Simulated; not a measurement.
# Single-point calculation, with input and output: SrNbO$_{3}$

System: SrNbO$_{3}$ (Pm-3m, 5 atoms in the cell).
Method: DFT, PBE, paw_fr, spin-orbit coupling.

The structure was made by a generator, so it may or may not be a known phase. The run did not end well. Figures and captions count atoms from 1; the log counts them from 0 in places.

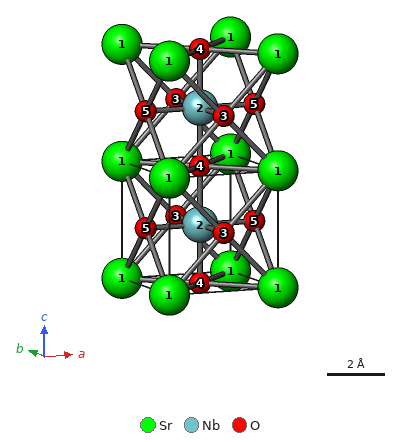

**Figure 1.** The structure (ball-and-stick view of the cell of the calculation, repeated 1 × 1 × 2, seen slightly off an axis; atoms are numbered from 1 in the order of the input).

Outcome:

| quantity | value |
| --- | --- |
| outcome | stopped at the time limit |
| space group (tolerance 0.01 Å) | Pm-3m (221) |
| hardware | 1 thread of Arm Neoverse V1, 24 GiB of memory available, shared host |
| wall time | 55 s |
| peak memory | 0.66 GiB |

What went wrong:

Settings chosen away from the usual ones: hamiltonian.pseudopotentials set to {"kind": "paw_fr"}; magnetization set to {"noncollinear": true, "spin_orbit": true}. The run was cut off by its time limit, so the output is incomplete.

Input file:
```yaml
crystal:
  lattice:
    - [4.1928350651, 0.0, 0.0]
    - [0.0, 4.1928350651, 0.0]
    - [0.0, 0.0, 4.1928350651]
  atoms:
    - { symbol: Sr, position: [0.0, 0.0, 0.0] }
    - { symbol: Nb, position: [0.5, 0.5, 0.5] }
    - { symbol: O, position: [0.5, 0.0, 0.5] }
    - { symbol: O, position: [0.5, 0.5, 0.0] }
    - { symbol: O, position: [0.0, 0.5, 0.5] }
basis:
  ecutwfc: 420
kpoints:
  mp_grid: { grid: [10, 10, 10] }
hamiltonian:
  xc: pbe
  pseudopotentials: { kind: paw_fr }
scf:
  occupations: { method: gaussian, width: 0.1 }
output:
  forces: true
  eigenvalues: true
  stress: true
magnetization:
  noncollinear: true
  spin_orbit: true
```

Run as:
```bash
dft run input.yaml --threads 1 --pin off --max-ram 2560MiB --backend cpu --events-out ev --progress --plain --runs-dir out
```

Output:
```
Engine: dft, aarch64-unknown-linux-gnu
Pseudopotentials: kind: paw_fr
Pseudopotential: Sr, paw_fr, valence charge 10, recommended cutoff 420 eV (normal), Sr.paw#standard-fr
Pseudopotential: Nb, paw_fr, valence charge 13, recommended cutoff 420 eV (normal), Nb.paw#standard-fr
Pseudopotential: O, paw_fr, valence charge 6, recommended cutoff 420 eV (normal), O.paw#standard-fr
Functional definition: PBE
  parameter kappa = 0.804
  parameter beta = 0.06672455060314922
  exchange = pbe_x(kappa = kappa, mu = beta*pi^2/3)
  correlation = pbe_c(beta = beta)
non-collinear run that drives no moment, with spin-orbit: no starting moment large enough to seed its density (crystal.atoms[].spin), no starting occupations that ask for one, no magnetisation constraint and no magnetic field, so the semilocal B_xc is pinned to zero
Crystal: 5 atoms, lattice volume = 73.709 Å³
Basis set: ecut = 420 eV, 1419 PW (Γ), exchange–correlation on 60×60×60 points (8 copies of the dense FFT grid, shifted against one another)
Bands: 52, of which v1, the nominal top of the filled ones, is band 41 counted from 1 (40 counted from 0)
Symmetry: 48 space group operations + 48 with time reversal
Magnetic group: BNS 221.93 (UNI 1595), of the structure as read, at distance tolerance 4.2e-5 Å
k-points: 56 of 1000
Projection manifold: j_resolved (fully-relativistic pseudo-atomic orbitals)
Non-local potential: Sr, projectors of the file, l = 0: 3, l = 1: 4, l = 2: 4
Non-local potential: Nb, projectors of the file, l = 0: 3, l = 1: 4, l = 2: 4, l = 3: 2
Non-local potential: O, projectors of the file, l = 0: 2, l = 1: 4, l = 2: 2
PAW form: soft (Blöchl's): semilocal exchange-correlation on the pseudo side does not see the compensation charge
PAW one-centre angular grid: Sr, 110 points (default); XC on 64 Gauss nodes
PAW one-centre angular grid: Nb, 590 points (default); XC on 64 Gauss nodes
PAW one-centre angular grid: O, 110 points (default); XC on 64 Gauss nodes
Initial density: superposition of atomic densities (chi_scale 0.1, normalization cell, long waves kept (reshape's long-wave potential 0.00 eV rms))
Initial wavefunctions: pseudopotential atomic-orbital guess
Functional: x = pbe(κ = 0.804, μ = 0.2195149727645171), c = pbe(β = 0.06672455060314922)
SCF iter   1: F=—  HF=-9807.537663 eV  |F-HF|=—  |Δ(HF+E_count)|=         —  Δρ=5.41e-2  dr2=2.87e0  dr2_m=0.00e0 (ungated)  ethr=3.10e-3  |M|=0.00e0 ∫|m|=0.00e0 μB  |m|>n=0.0e0 m-floor=0.0e0 τ_xc=0.0e0  β_m=0.30  ⟨swp⟩=9.6  Hψ=18942  notcnv=0  defer=96
automatic band count: the SCF goes on with 64 bands, as 52 were too few: the levels above may hold too much charge
preconditioner: auto → Kerker (q_TF=auto, 2.474 Å⁻¹)  [metal: Δε(μ)=0.079 eV  Ē_g=14.406 eV  σ=0.100 eV  W_gap=0.40  n_scr=18 (ndim 8)  ℏωp=24.1 eV  f_vac=0.000  D(μ)=1.75/eV (n_scr^D=6)]
spin=Noncollinear: Kerker preconditioning applied to the charge; magnetization (m_x, m_y, m_z) channels mix plain (no charge-response kernel on spin).
SCF iter   2: F=—  HF=-9807.221563 eV  |F-HF|=—  |Δ(HF+E_count)|=   3.16e-1  Δρ=4.04e-2  dr2=1.58e0  dr2_m=0.00e0 (ungated)  ethr=3.10e-3  |M|=0.00e0 ∫|m|=0.00e0 μB  |m|>n=0.0e0 m-floor=0.0e0 τ_xc=0.0e0  β_m=0.65  ⟨swp⟩=1.9  Hψ=2221  notcnv=0  defer=794
SCF iter   3: F=—  HF=-9806.843981 eV  |F-HF|=—  |Δ(HF+E_count)|=   3.78e-1  Δρ=8.75e-3  dr2=7.06e-2  dr2_m=0.00e0 (ungated)  ethr=3.10e-3  |M|=0.00e0 ∫|m|=0.00e0 μB  |m|>n=0.0e0 m-floor=0.0e0 τ_xc=0.0e0  β_m=0.75  ⟨swp⟩=3.1  Hψ=3383  notcnv=0  defer=806
SCF iter   4: F=—  HF=-9806.839150 eV  |F-HF|=—  |Δ(HF+E_count)|=   4.83e-3  Δρ=4.91e-3  dr2=2.00e-2  dr2_m=0.00e0 (ungated)  ethr=1.72e-4  |M|=0.00e0 ∫|m|=0.00e0 μB  |m|>n=0.0e0 m-floor=0.0e0 τ_xc=0.0e0  β_m=0.80  ⟨swp⟩=2.2  Hψ=2704  notcnv=0  defer=876
SCF iter   5: F=—  HF=-9806.837715 eV  |F-HF|=—  |Δ(HF+E_count)|=   1.44e-3  Δρ=1.90e-3  dr2=1.91e-3  dr2_m=0.00e0 (ungated)  ethr=4.88e-5  |M|=0.00e0 ∫|m|=0.00e0 μB  |m|>n=0.0e0 m-floor=0.0e0 τ_xc=0.0e0  β_m=0.87  ⟨swp⟩=2.5  Hψ=2362  notcnv=0  defer=876
SCF iter   6: F=—  HF=-9806.837911 eV  |F-HF|=—  |Δ(HF+E_count)|=   1.97e-4  Δρ=3.52e-4  dr2=1.37e-4  dr2_m=0.00e0 (ungated)  ethr=4.65e-6  |M|=0.00e0 ∫|m|=0.00e0 μB  |m|>n=0.0e0 m-floor=0.0e0 τ_xc=0.0e0  β_m=0.93  ⟨swp⟩=2.0  Hψ=1921  notcnv=0  defer=876
SCF iter   7: F=—  HF=-9806.837957 eV  |F-HF|=—  |Δ(HF+E_count)|=   4.60e-5  Δρ=6.51e-5  dr2=3.50e-6  dr2_m=0.00e0 (ungated)  ethr=3.33e-7  |M|=0.00e0 ∫|m|=0.00e0 μB  |m|>n=0.0e0 m-floor=0.0e0 τ_xc=0.0e0  β_m=0.97  ⟨swp⟩=2.0  Hψ=2224  notcnv=0  defer=876
SCF iter   8: F=—  HF=-9806.837959 eV  |F-HF|=—  |Δ(HF+E_count)|=   1.95e-6  Δρ=1.12e-5  dr2=1.02e-7  dr2_m=0.00e0 (ungated)  ethr=8.53e-9  |M|=0.00e0 ∫|m|=0.00e0 μB  |m|>n=0.0e0 m-floor=0.0e0 τ_xc=0.0e0  β_m=0.98  ⟨swp⟩=2.0  Hψ=2451  notcnv=0  defer=902
```

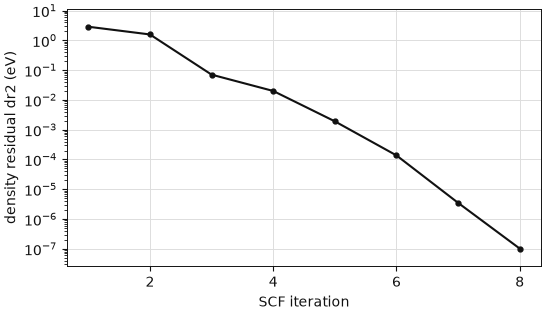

**Figure 2.** Convergence of the self-consistent field: density residual dr2 against the SCF iteration. The run ended after 8 iterations.
